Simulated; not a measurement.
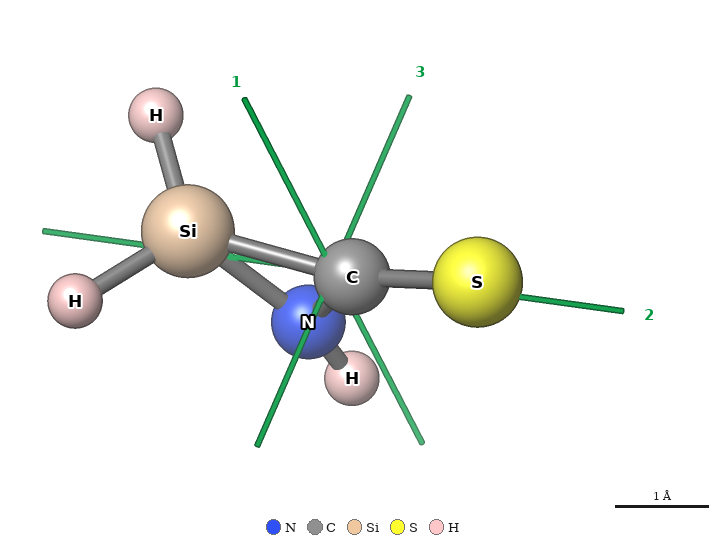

The three principal axes of inertia are drawn and numbered. Depth is shown by fading: the farther an atom, the more it takes the colour of the background. The computed structure is the end point of a PBE-D4/def2-SVP optimisation. No frequency run is at hand to confirm it as a minimum. Masses are those of the most abundant isotopes; constants are for the rigid equilibrium geometry.

Which line is the a axis (least moment of inertia), which b and which c?

a is line 2, b is line 1, c is line 3; the moments are 30.6, 203, 227 u Å².

Classify the rotor and give the rotational constants (cm⁻¹).

An asymmetric top (Cs): A = 0.552, B = 0.0832, C = 0.0743 cm⁻¹. Ray's parameter κ is −0.96, close to the prolate limit.

The calculation behind this (7 atoms in its input) needed 22 s on 2 threads of Intel Xeon Platinum 8488C. The host was shared, so the time is rough. The program was a development build.
